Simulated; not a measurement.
**AlH$_{2}$BrClOF: molecular dynamics (part 1 of 3)**

AlH$_{2}$BrClOF, computed with RKS r2SCANh-D4/def2-SVP.

It belongs to a series of runs on one base structure; here: dynamics from the highest image of the converged band.

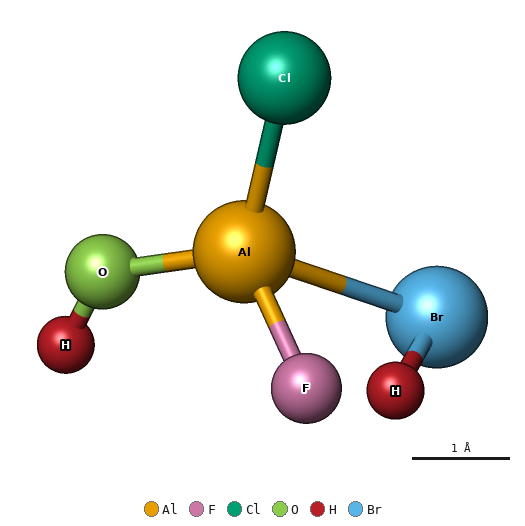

The starting structure (ball-and-stick view, seen at a tilt). Sticks mark near contacts.

**Input file**
```yaml
crystal:
  periodic: [false, false, false]
  atoms:
    - { symbol: Al, position_ang: [0.092273, -0.31676, -0.027217] }
    - { symbol: F, position_ang: [0.043579, 0.014818, 1.713482] }
    - { symbol: Cl, position_ang: [1.82809, 0.376701, -0.946462] }
    - { symbol: O, position_ang: [-1.373082, -0.24676, -0.843539] }
    - { symbol: H, position_ang: [-2.26238, -0.466045, -0.571225] }
    - { symbol: Br, position_ang: [0.537176, -2.599373, 1.006887] }
    - { symbol: H, position_ang: [0.306443, -1.276682, 1.860473] }
basis:
  gaussian: { orbitals: def2-SVP }
hamiltonian:
  xc: r2scanh
  dispersion: d4
md:
  timestep: 0.5
  n_steps: 200
  ensemble: nve
  temperature: 100.0
  initial_velocities: maxwell_boltzmann
  seed: 11865
```

Hardware: 4 threads of Arm Neoverse V2, 24 GiB of memory available, shared host.

Launch command:
```bash
dft run input.yaml --threads 4 --pin off --max-ram 5120MiB --backend cpu --events-out ev --progress --plain --runs-dir out
```

**Log**
```
Engine: dft, aarch64-unknown-linux-gnu
Functional definition: r2SCANh
  parameter a = 0.1
  parameter k0 = 0.174
  parameter k1 = 0.065
  parameter a1 = 4.9479
  exchange = (1 - a)*r2scan_x(k0 = k0, k1 = k1, a1 = a1) + a*exact_x
  correlation = r2scan_c
1056 factors; integrals over basis functions are off by at most 3.9e-4 eV
mean field evaluation 1: about -93939.6974 eV, gradient 5.9e1 eV
mean field evaluation 2: about -93921.5822 eV, gradient 1.1e2 eV
mean field evaluation 4: about -93945.6379 eV, gradient 6.2e0 eV
mean field evaluation 8: about -93945.7031 eV, gradient 4.1e-1 eV
mean field evaluation 16: about -93945.7034 eV, gradient 3.1e-5 eV
mean field -93945.70343251 eV, -3452.4409224600 hartree, gradient 3.1e-5 eV, S^2 0.000000; 0 other end points of the search recorded, 0 dependent functions left out
the calculation of the forces begins
reference -93945.70344210 eV, -3452.4409228122 hartree; 42, 42 occupied and 64, 64 virtual orbitals, 1056 factors
md step     0: t =     0.00 fs  T =   100.0 K  F+E_penalty+E_count = -93945.75108222 eV  E_kin = 0.064630 eV  conserved = -93945.68645222 eV  (26 SCF iters)
these checks for a lower state are left out or cut short: starts, cluster_reference, orbital_swaps, neighbouring_geometries, increment
1056 factors; integrals over basis functions are off by at most 3.9e-4 eV
mean field -93945.70271975 eV, -3452.4408962664 hartree, gradient 2.1e-5 eV, S^2 0.000000; 0 other end points of the search recorded, 0 dependent functions left out
the calculation of the forces begins
reference -93945.70272934 eV, -3452.4408966187 hartree; 42, 42 occupied and 64, 64 virtual orbitals, 1056 factors
md step     1: t =     0.50 fs  T =    98.9 K  F+E_penalty+E_count = -93945.75036086 eV  E_kin = 0.063922 eV  conserved = -93945.68643899 eV  (23 SCF iters)
[... from here on the SCF iterations and repeated set-up lines of each step are left out, up to the last step ...]
md step     2: t =     1.00 fs  T =    96.0 K  F+E_penalty+E_count = -93945.74846561 eV  E_kin = 0.062061 eV  conserved = -93945.68640502 eV  (23 SCF iters)
md step     3: t =     1.50 fs  T =    92.2 K  F+E_penalty+E_count = -93945.74592786 eV  E_kin = 0.059560 eV  conserved = -93945.68636782 eV  (23 SCF iters)
md step     4: t =     2.00 fs  T =    88.2 K  F+E_penalty+E_count = -93945.74333164 eV  E_kin = 0.056987 eV  conserved = -93945.68634449 eV  (23 SCF iters)
md step     5: t =     2.50 fs  T =    84.6 K  F+E_penalty+E_count = -93945.74104555 eV  E_kin = 0.054701 eV  conserved = -93945.68634415 eV  (23 SCF iters)
md step     6: t =     3.00 fs  T =    81.6 K  F+E_penalty+E_count = -93945.73907919 eV  E_kin = 0.052715 eV  conserved = -93945.68636433 eV  (24 SCF iters)
md step     7: t =     3.50 fs  T =    78.5 K  F+E_penalty+E_count = -93945.73712224 eV  E_kin = 0.050730 eV  conserved = -93945.68639204 eV  (23 SCF iters)
md step     8: t =     4.00 fs  T =    74.8 K  F+E_penalty+E_count = -93945.73474876 eV  E_kin = 0.048339 eV  conserved = -93945.68640934 eV  (23 SCF iters)
md step     9: t =     4.50 fs  T =    70.1 K  F+E_penalty+E_count = -93945.73169660 eV  E_kin = 0.045294 eV  conserved = -93945.68640224 eV  (23 SCF iters)
md step    10: t =     5.00 fs  T =    64.5 K  F+E_penalty+E_count = -93945.72808120 eV  E_kin = 0.041712 eV  conserved = -93945.68636951 eV  (24 SCF iters)
md step    11: t =     5.50 fs  T =    58.9 K  F+E_penalty+E_count = -93945.72441033 eV  E_kin = 0.038085 eV  conserved = -93945.68632553 eV  (23 SCF iters)
md step    12: t =     6.00 fs  T =    54.3 K  F+E_penalty+E_count = -93945.72135909 eV  E_kin = 0.035065 eV  conserved = -93945.68629387 eV  (23 SCF iters)
md step    13: t =     6.50 fs  T =    51.2 K  F+E_penalty+E_count = -93945.71941302 eV  E_kin = 0.033121 eV  conserved = -93945.68629211 eV  (23 SCF iters)
md step    14: t =     7.00 fs  T =    49.9 K  F+E_penalty+E_count = -93945.71859995 eV  E_kin = 0.032280 eV  conserved = -93945.68632036 eV  (24 SCF iters)
md step    15: t =     7.50 fs  T =    49.7 K  F+E_penalty+E_count = -93945.71848836 eV  E_kin = 0.032127 eV  conserved = -93945.68636103 eV  (23 SCF iters)
md step    16: t =     8.00 fs  T =    49.6 K  F+E_penalty+E_count = -93945.71845408 eV  E_kin = 0.032063 eV  conserved = -93945.68639080 eV  (23 SCF iters)
md step    17: t =     8.50 fs  T =    49.0 K  F+E_penalty+E_count = -93945.71803622 eV  E_kin = 0.031641 eV  conserved = -93945.68639511 eV  (23 SCF iters)
md step    18: t =     9.00 fs  T =    47.6 K  F+E_penalty+E_count = -93945.71716325 eV  E_kin = 0.030788 eV  conserved = -93945.68637520 eV  (24 SCF iters)
md step    19: t =     9.50 fs  T =    46.1 K  F+E_penalty+E_count = -93945.71613843 eV  E_kin = 0.029793 eV  conserved = -93945.68634523 eV  (24 SCF iters)
md step    20: t =    10.00 fs  T =    45.0 K  F+E_penalty+E_count = -93945.71542442 eV  E_kin = 0.029101 eV  conserved = -93945.68632321 eV  (24 SCF iters)
md step    21: t =    10.50 fs  T =    44.9 K  F+E_penalty+E_count = -93945.71536240 eV  E_kin = 0.029040 eV  conserved = -93945.68632221 eV  (23 SCF iters)
md step    22: t =    11.00 fs  T =    45.8 K  F+E_penalty+E_count = -93945.71596695 eV  E_kin = 0.029623 eV  conserved = -93945.68634419 eV  (27 SCF iters)
md step    23: t =    11.50 fs  T =    47.2 K  F+E_penalty+E_count = -93945.71689113 eV  E_kin = 0.030511 eV  conserved = -93945.68638036 eV  (24 SCF iters)
md step    24: t =    12.00 fs  T =    48.2 K  F+E_penalty+E_count = -93945.71757416 eV  E_kin = 0.031161 eV  conserved = -93945.68641276 eV  (24 SCF iters)
md step    25: t =    12.50 fs  T =    48.1 K  F+E_penalty+E_count = -93945.71751814 eV  E_kin = 0.031095 eV  conserved = -93945.68642359 eV  (24 SCF iters)
md step    26: t =    13.00 fs  T =    46.7 K  F+E_penalty+E_count = -93945.71656262 eV  E_kin = 0.030158 eV  conserved = -93945.68640453 eV  (25 SCF iters)
md step    27: t =    13.50 fs  T =    44.3 K  F+E_penalty+E_count = -93945.71500842 eV  E_kin = 0.028645 eV  conserved = -93945.68636329 eV  (24 SCF iters)
md step    28: t =    14.00 fs  T =    42.0 K  F+E_penalty+E_count = -93945.71349431 eV  E_kin = 0.027173 eV  conserved = -93945.68632132 eV  (24 SCF iters)
md step    29: t =    14.50 fs  T =    40.8 K  F+E_penalty+E_count = -93945.71266702 eV  E_kin = 0.026365 eV  conserved = -93945.68630155 eV  (24 SCF iters)
md step    30: t =    15.00 fs  T =    41.0 K  F+E_penalty+E_count = -93945.71283225 eV  E_kin = 0.026519 eV  conserved = -93945.68631345 eV  (23 SCF iters)
md step    31: t =    15.50 fs  T =    42.5 K  F+E_penalty+E_count = -93945.71381105 eV  E_kin = 0.027464 eV  conserved = -93945.68634680 eV  (24 SCF iters)
md step    32: t =    16.00 fs  T =    44.4 K  F+E_penalty+E_count = -93945.71509445 eV  E_kin = 0.028715 eV  conserved = -93945.68637906 eV  (23 SCF iters)
md step    33: t =    16.50 fs  T =    46.1 K  F+E_penalty+E_count = -93945.71618496 eV  E_kin = 0.029794 eV  conserved = -93945.68639074 eV  (23 SCF iters)
md step    34: t =    17.00 fs  T =    47.2 K  F+E_penalty+E_count = -93945.71689725 eV  E_kin = 0.030521 eV  conserved = -93945.68637653 eV  (24 SCF iters)
md step    35: t =    17.50 fs  T =    48.1 K  F+E_penalty+E_count = -93945.71744449 eV  E_kin = 0.031098 eV  conserved = -93945.68634644 eV  (24 SCF iters)
md step    36: t =    18.00 fs  T =    49.5 K  F+E_penalty+E_count = -93945.71828796 eV  E_kin = 0.031969 eV  conserved = -93945.68631855 eV  (23 SCF iters)
md step    37: t =    18.50 fs  T =    51.9 K  F+E_penalty+E_count = -93945.71985728 eV  E_kin = 0.033548 eV  conserved = -93945.68630933 eV  (24 SCF iters)
md step    38: t =    19.00 fs  T =    55.7 K  F+E_penalty+E_count = -93945.72229296 eV  E_kin = 0.035967 eV  conserved = -93945.68632614 eV  (23 SCF iters)
md step    39: t =    19.50 fs  T =    60.3 K  F+E_penalty+E_count = -93945.72533143 eV  E_kin = 0.038968 eV  conserved = -93945.68636384 eV  (23 SCF iters)
md step    40: t =    20.00 fs  T =    65.0 K  F+E_penalty+E_count = -93945.72838440 eV  E_kin = 0.041977 eV  conserved = -93945.68640698 eV  (24 SCF iters)
md step    41: t =    20.50 fs  T =    68.6 K  F+E_penalty+E_count = -93945.73078240 eV  E_kin = 0.044346 eV  conserved = -93945.68643636 eV  (28 SCF iters)
md step    42: t =    21.00 fs  T =    70.6 K  F+E_penalty+E_count = -93945.73207708 eV  E_kin = 0.045640 eV  conserved = -93945.68643738 eV  (29 SCF iters)
md step    43: t =    21.50 fs  T =    70.9 K  F+E_penalty+E_count = -93945.73225541 eV  E_kin = 0.045845 eV  conserved = -93945.68641075 eV  (29 SCF iters)
md step    44: t =    22.00 fs  T =    70.2 K  F+E_penalty+E_count = -93945.73172734 eV  E_kin = 0.045354 eV  conserved = -93945.68637301 eV  (27 SCF iters)
md step    45: t =    22.50 fs  T =    69.2 K  F+E_penalty+E_count = -93945.73106971 eV  E_kin = 0.044722 eV  conserved = -93945.68634812 eV  (28 SCF iters)
md step    46: t =    23.00 fs  T =    68.6 K  F+E_penalty+E_count = -93945.73066132 eV  E_kin = 0.044309 eV  conserved = -93945.68635182 eV  (29 SCF iters)
md step    47: t =    23.50 fs  T =    68.2 K  F+E_penalty+E_count = -93945.73044309 eV  E_kin = 0.044062 eV  conserved = -93945.68638097 eV  (29 SCF iters)
md step    48: t =    24.00 fs  T =    67.4 K  F+E_penalty+E_count = -93945.72996651 eV  E_kin = 0.043551 eV  conserved = -93945.68641583 eV  (28 SCF iters)
md step    49: t =    24.50 fs  T =    65.4 K  F+E_penalty+E_count = -93945.72869528 eV  E_kin = 0.042262 eV  conserved = -93945.68643304 eV  (29 SCF iters)
md step    50: t =    25.00 fs  T =    61.8 K  F+E_penalty+E_count = -93945.72635748 eV  E_kin = 0.039936 eV  conserved = -93945.68642129 eV  (28 SCF iters)
md step    51: t =    25.50 fs  T =    56.8 K  F+E_penalty+E_count = -93945.72312697 eV  E_kin = 0.036741 eV  conserved = -93945.68638552 eV  (23 SCF iters)
md step    52: t =    26.00 fs  T =    51.4 K  F+E_penalty+E_count = -93945.71955213 eV  E_kin = 0.033210 eV  conserved = -93945.68634257 eV  (23 SCF iters)
md step    53: t =    26.50 fs  T =    46.4 K  F+E_penalty+E_count = -93945.71629731 eV  E_kin = 0.029986 eV  conserved = -93945.68631150 eV  (23 SCF iters)
md step    54: t =    27.00 fs  T =    42.6 K  F+E_penalty+E_count = -93945.71384562 eV  E_kin = 0.027541 eV  conserved = -93945.68630460 eV  (23 SCF iters)
md step    55: t =    27.50 fs  T =    40.2 K  F+E_penalty+E_count = -93945.71230525 eV  E_kin = 0.025983 eV  conserved = -93945.68632261 eV  (23 SCF iters)
md step    56: t =    28.00 fs  T =    38.8 K  F+E_penalty+E_count = -93945.71139975 eV  E_kin = 0.025046 eV  conserved = -93945.68635413 eV  (23 SCF iters)
md step    57: t =    28.50 fs  T =    37.5 K  F+E_penalty+E_count = -93945.71064585 eV  E_kin = 0.024265 eV  conserved = -93945.68638073 eV  (23 SCF iters)
md step    58: t =    29.00 fs  T =    36.0 K  F+E_penalty+E_count = -93945.70964034 eV  E_kin = 0.023254 eV  conserved = -93945.68638584 eV  (23 SCF iters)
md step    59: t =    29.50 fs  T =    34.0 K  F+E_penalty+E_count = -93945.70831610 eV  E_kin = 0.021952 eV  conserved = -93945.68636383 eV  (23 SCF iters)
md step    60: t =    30.00 fs  T =    32.0 K  F+E_penalty+E_count = -93945.70702079 eV  E_kin = 0.020695 eV  conserved = -93945.68632587 eV  (23 SCF iters)
md step    61: t =    30.50 fs  T =    31.0 K  F+E_penalty+E_count = -93945.70634237 eV  E_kin = 0.020048 eV  conserved = -93945.68629459 eV  (23 SCF iters)
md step    62: t =    31.00 fs  T =    31.7 K  F+E_penalty+E_count = -93945.70676170 eV  E_kin = 0.020471 eV  conserved = -93945.68629043 eV  (24 SCF iters)
md step    63: t =    31.50 fs  T =    34.1 K  F+E_penalty+E_count = -93945.70834269 eV  E_kin = 0.022025 eV  conserved = -93945.68631754 eV  (24 SCF iters)
md step    64: t =    32.00 fs  T =    37.6 K  F+E_penalty+E_count = -93945.71066963 eV  E_kin = 0.024309 eV  conserved = -93945.68636070 eV  (24 SCF iters)
md step    65: t =    32.50 fs  T =    41.3 K  F+E_penalty+E_count = -93945.71307755 eV  E_kin = 0.026682 eV  conserved = -93945.68639584 eV  (23 SCF iters)
md step    66: t =    33.00 fs  T =    44.3 K  F+E_penalty+E_count = -93945.71502021 eV  E_kin = 0.028615 eV  conserved = -93945.68640531 eV  (26 SCF iters)
md step    67: t =    33.50 fs  T =    46.4 K  F+E_penalty+E_count = -93945.71634331 eV  E_kin = 0.029957 eV  conserved = -93945.68638658 eV  (24 SCF iters)
md step    68: t =    34.00 fs  T =    47.9 K  F+E_penalty+E_count = -93945.71732195 eV  E_kin = 0.030969 eV  conserved = -93945.68635344 eV  (24 SCF iters)
md step    69: t =    34.50 fs  T =    49.7 K  F+E_penalty+E_count = -93945.71846670 eV  E_kin = 0.032143 eV  conserved = -93945.68632401 eV  (24 SCF iters)
md step    70: t =    35.00 fs  T =    52.5 K  F+E_penalty+E_count = -93945.72023620 eV  E_kin = 0.033923 eV  conserved = -93945.68631338 eV  (23 SCF iters)
md step    71: t =    35.50 fs  T =    56.4 K  F+E_penalty+E_count = -93945.72279840 eV  E_kin = 0.036472 eV  conserved = -93945.68632675 eV  (23 SCF iters)
md step    72: t =    36.00 fs  T =    61.3 K  F+E_penalty+E_count = -93945.72594895 eV  E_kin = 0.039592 eV  conserved = -93945.68635722 eV  (23 SCF iters)
md step    73: t =    36.50 fs  T =    66.3 K  F+E_penalty+E_count = -93945.72921946 eV  E_kin = 0.042831 eV  conserved = -93945.68638872 eV  (23 SCF iters)
md step    74: t =    37.00 fs  T =    70.8 K  F+E_penalty+E_count = -93945.73212920 eV  E_kin = 0.045726 eV  conserved = -93945.68640314 eV  (23 SCF iters)
md step    75: t =    37.50 fs  T =    74.4 K  F+E_penalty+E_count = -93945.73446461 eV  E_kin = 0.048075 eV  conserved = -93945.68639001 eV  (23 SCF iters)
md step    76: t =    38.00 fs  T =    77.5 K  F+E_penalty+E_count = -93945.73643719 eV  E_kin = 0.050083 eV  conserved = -93945.68635389 eV  (24 SCF iters)
md step    77: t =    38.50 fs  T =    80.9 K  F+E_penalty+E_count = -93945.73860826 eV  E_kin = 0.052294 eV  conserved = -93945.68631405 eV  (23 SCF iters)
md step    78: t =    39.00 fs  T =    85.6 K  F+E_penalty+E_count = -93945.74159170 eV  E_kin = 0.055298 eV  conserved = -93945.68629376 eV  (23 SCF iters)
md step    79: t =    39.50 fs  T =    91.9 K  F+E_penalty+E_count = -93945.74569858 eV  E_kin = 0.059393 eV  conserved = -93945.68630545 eV  (23 SCF iters)
md step    80: t =    40.00 fs  T =    99.7 K  F+E_penalty+E_count = -93945.75074938 eV  E_kin = 0.064407 eV  conserved = -93945.68634206 eV  (23 SCF iters)
md step    81: t =    40.50 fs  T =   108.0 K  F+E_penalty+E_count = -93945.75618100 eV  E_kin = 0.069799 eV  conserved = -93945.68638208 eV  (24 SCF iters)
md step    82: t =    41.00 fs  T =   116.0 K  F+E_penalty+E_count = -93945.76137370 eV  E_kin = 0.074970 eV  conserved = -93945.68640392 eV  (24 SCF iters)
md step    83: t =    41.50 fs  T =   123.1 K  F+E_penalty+E_count = -93945.76598312 eV  E_kin = 0.079585 eV  conserved = -93945.68639855 eV  (23 SCF iters)
md step    84: t =    42.00 fs  T =   129.5 K  F+E_penalty+E_count = -93945.77008395 eV  E_kin = 0.083711 eV  conserved = -93945.68637265 eV  (23 SCF iters)
md step    85: t =    42.50 fs  T =   135.7 K  F+E_penalty+E_count = -93945.77407147 eV  E_kin = 0.087729 eV  conserved = -93945.68634287 eV  (24 SCF iters)
md step    86: t =    43.00 fs  T =   142.5 K  F+E_penalty+E_count = -93945.77840536 eV  E_kin = 0.092079 eV  conserved = -93945.68632631 eV  (24 SCF iters)
md step    87: t =    43.50 fs  T =   150.1 K  F+E_penalty+E_count = -93945.78334229 eV  E_kin = 0.097010 eV  conserved = -93945.68633258 eV  (23 SCF iters)
md step    88: t =    44.00 fs  T =   158.5 K  F+E_penalty+E_count = -93945.78878410 eV  E_kin = 0.102424 eV  conserved = -93945.68635965 eV  (25 SCF iters)
md step    89: t =    44.50 fs  T =   167.0 K  F+E_penalty+E_count = -93945.79430768 eV  E_kin = 0.107913 eV  conserved = -93945.68639452 eV  (27 SCF iters)
```

Cost: the r2SCANh-D4/def2-SVP dynamics run behind this (7 atoms in its input) needed 7 min of wall time on 4 threads of Arm Neoverse V2. The machine was shared, so the time is rough. The program was a development build.
